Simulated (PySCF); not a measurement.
## NMR shielding calculation of C₂H₁₀O₂Si₃

The run: NMR shielding calculation of C₂H₁₀O₂Si₃. Method and program: GIAO BHandHLYP/pcSseg-1 NMR shielding, non-relativistic, gas phase (PySCF 2.14.0).

The geometry comes from this level: GFN2-xTB, coordinate held. Figures and captions count atoms from 1; the log counts them from 0 in places.

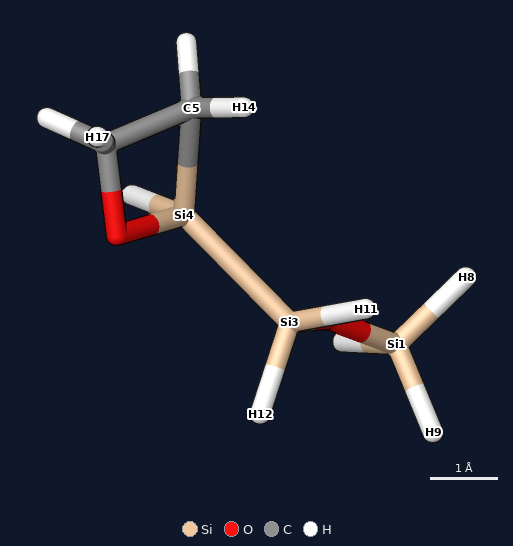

The input geometry (stick view, seen at a tilt; atoms are numbered from 1 in the order of the input). Bond lengths as drawn: C–C 1.52 Å, C–H 1.09 Å, C–O 1.42 Å, C–Si 1.92 Å, H–Si 1.46 to 1.48 Å, O–Si 1.62 to 1.68 Å and Si–Si 2.28 Å.

**Results in brief**

| quantity | value |
| --- | --- |
| outcome | converged |
| total energy | −1101.031455 hartree |
| HOMO | −8.88 eV |
| LUMO | −0.09 eV |
| dipole moment | 1.78 D |
| isotropic shielding, Si | 325.4 to 401.0 ppm |
| isotropic shielding, O | 294.9 to 352.1 ppm |
| isotropic shielding, C | 115.7 to 160.6 ppm |
| isotropic shielding, H | 25.9 to 30.4 ppm |
| hardware | 1 CPU thread, shared host |
| wall time | 24 s |
| peak memory | 0.86 GiB |

**Input**
```
{"job": {"kind": "nmr", "xc": "BHandHLYP", "basis": "pcSseg-1", "every": 1, "pop": false}, "charge": 0, "multiplicity": 1}
Si     3.728862    -0.228298     0.047991
O      2.138221    -0.259338     0.358882
Si     0.819850     0.020525     1.261477
Si    -0.882301    -0.446961    -0.173990
C     -2.120699     0.864395    -0.837277
C     -3.120093    -0.072499    -0.171288
O     -2.252697    -0.720658     0.750648
H      3.989584     1.025341    -0.654178
H      4.462352    -0.291380     1.309867
H      3.949606    -1.405301    -0.785232
H      0.914816     1.409325     1.743063
H      0.948568    -0.834122     2.449130
H     -0.748954    -1.487394    -1.219457
H     -2.079702     1.819780    -0.323997
H     -2.282683     1.032187    -1.897296
H     -3.543060    -0.798777    -0.865619
H     -3.932105     0.408574     0.379087
```

The first line tells a small driver script what to run in PySCF; the rest is the geometry in Å.

Command:
```bash
OMP_NUM_THREADS=1 python <driver script> task.json out
```

**Output**
```
coarse grid: 15416 points
cycle   1  E = -1100.8116609057  dE =  9.376e-01  |g| = 9.736e-01  |ddm| = 3.691e+00
cycle   2  E = -1100.7320558800  dE =  7.961e-02  |g| = 1.203e+00  |ddm| = 1.724e+00
cycle   3  E = -1100.9886698759  dE = -2.566e-01  |g| = 6.609e-02  |ddm| = 1.073e+00
cycle   4  E = -1100.9894194769  dE = -7.496e-04  |g| = 3.400e-02  |ddm| = 8.502e-02
cycle   5  E = -1100.9896928842  dE = -2.734e-04  |g| = 6.559e-03  |ddm| = 3.237e-02
cycle   6  E = -1100.9897019894  dE = -9.105e-06  |g| = 1.829e-03  |ddm| = 6.497e-03
final grid: 134336 points
cycle   7  E = -1101.0314523945  dE = -1.062e-05  |g| = 3.677e-03  |ddm| = 1.146e-02
cycle   8  E = -1101.0314520316  dE =  3.630e-07  |g| = 4.039e-03  |ddm| = 5.206e-03
cycle   9  E = -1101.0314550863  dE = -3.055e-06  |g| = 3.973e-04  |ddm| = 2.848e-03
cycle  10  E = -1101.0314551140  dE = -2.771e-08  |g| = 1.002e-04  |ddm| = 4.354e-04
cycle  11  E = -1101.0314551164  dE = -2.400e-09  |g| = 3.327e-05  |ddm| = 1.592e-04
cycle  12  E = -1101.0314551167  dE = -2.869e-10  |g| = 5.775e-06  |ddm| = 4.179e-05
```

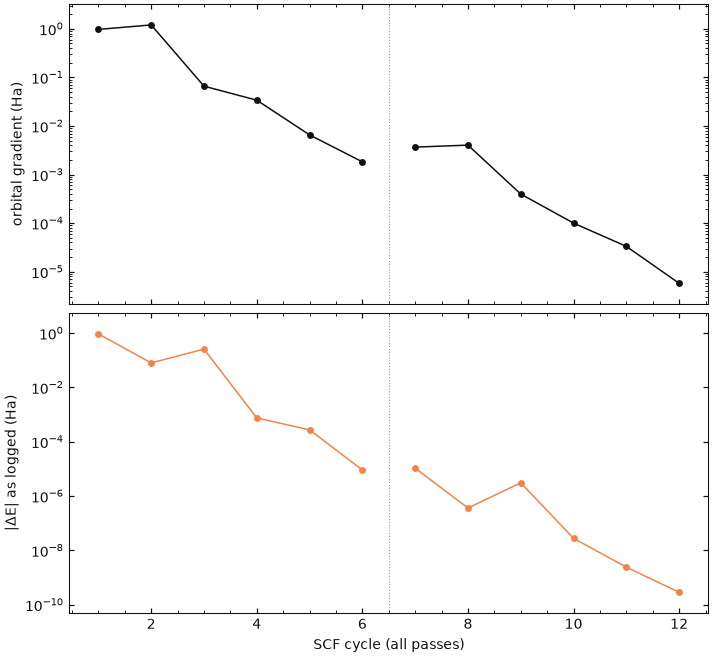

Convergence of the self-consistent field: orbital gradient and size of the energy change against the SCF cycle. The dotted line marks the change from a coarse to the final integration grid. The first 6 cycles use a coarse grid, the final grid takes over at cycle 7, and the field converges after 12 cycles in all.

```
converged SCF energy = -1101.0314551167

GIAO shielding tensors (ppm)
atom      isotropic    diamagn.    paramagn.     s11        s22        s33       span
  0 Si     401.019     878.509    -477.490    368.179    370.972    463.906     95.727
  1 O      352.102     401.380     -49.278    281.656    379.122    395.529    113.873
  2 Si     392.591     878.811    -486.220    352.043    361.045    464.684    112.641
  3 Si     325.414     878.805    -553.391    247.886    318.961    409.394    161.508
  4 C      160.570     253.749     -93.179    123.498    171.231    186.981     63.483
  5 C      115.719     247.321    -131.601     79.037    101.679    166.441     87.404
  6 O      294.940     399.905    -104.965    226.612    293.849    364.359    137.747
  7 H       27.263      29.419      -2.156     23.773     25.811     32.205      8.432
  8 H       27.205      28.166      -0.961     23.896     25.627     32.093      8.196
  9 H       27.237      29.223      -1.986     23.561     25.807     32.343      8.783
 10 H       26.711      30.404      -3.693     23.372     25.999     30.763      7.391
 11 H       26.773      29.721      -2.948     23.383     26.135     30.802      7.419
 12 H       25.882      30.611      -4.729     23.769     24.936     28.939      5.170
 13 H       29.484      32.607      -3.123     27.592     27.731     33.129      5.537
 14 H       30.381      31.567      -1.186     26.485     27.934     36.724     10.240
 15 H       27.249      29.124      -1.875     23.631     26.422     31.693      8.062
 16 H       27.265      28.105      -0.840     23.092     25.535     33.168     10.076
```

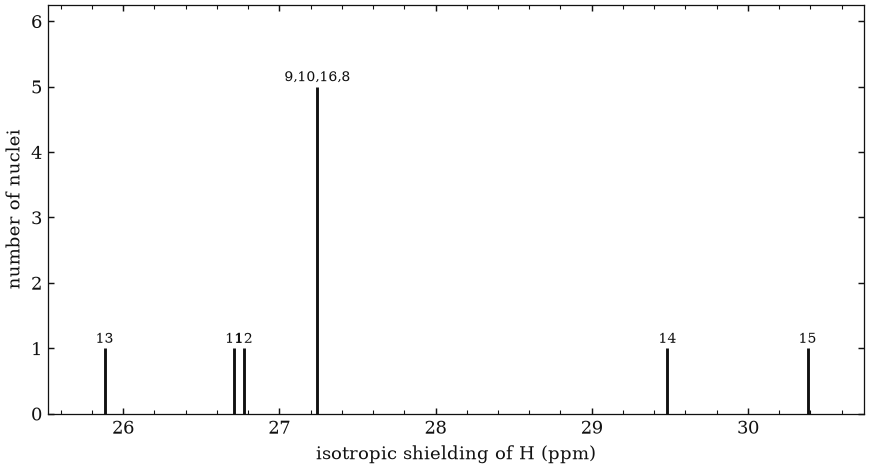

Isotropic shieldings of the hydrogen nuclei in this fixed geometry, labelled by atom number; shielding grows to the right, so chemical shift grows to the left. The least shielded is H13 (25.9 ppm), the most shielded H15 (30.4 ppm).

Hardware: one thread of AMD EPYC 7R13. The machine was shared with other jobs.
